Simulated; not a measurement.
# Simulated scanning tunnelling microscopy of two layers of graphene

Constant-current images of two layers of graphene, simulated with PBE-D3(BJ), 30 × 30 k-points in the plane, at a sample bias of −2 V and +2 V. Heights count from the topmost atom.

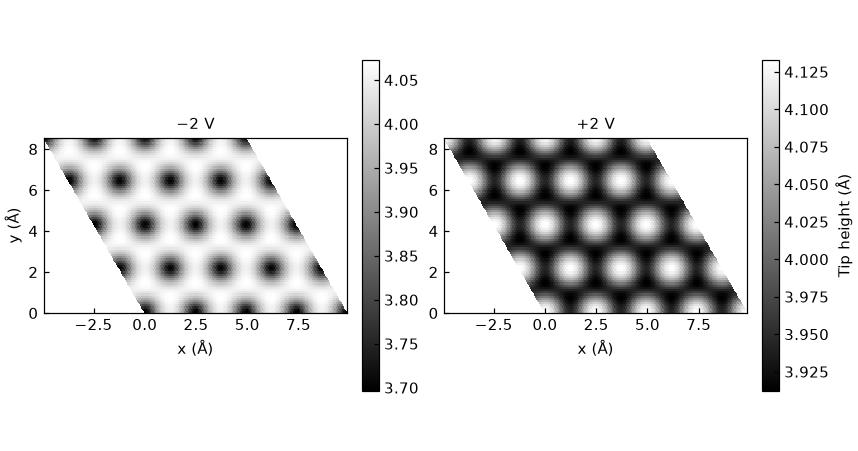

At −2 V, where electrons tunnel out of filled states of the sample, the tip stands highest over a C atom of the outermost layer, and its height varies by 0.38 Å. At +2 V, where electrons tunnel into empty states of the sample, the tip stands highest between the atoms, and its height varies by 0.22 Å. The images rest on the density of states at the tip's centre (Tersoff–Hamann), without a real tip's shape or forces.

Measured cost: 35 s on 2 threads of Arm Neoverse N1, shared host (SCF and DOS, PBE-D3(BJ), C, 4 atoms, k-mesh 30×30×1, cutoff 600 eV).
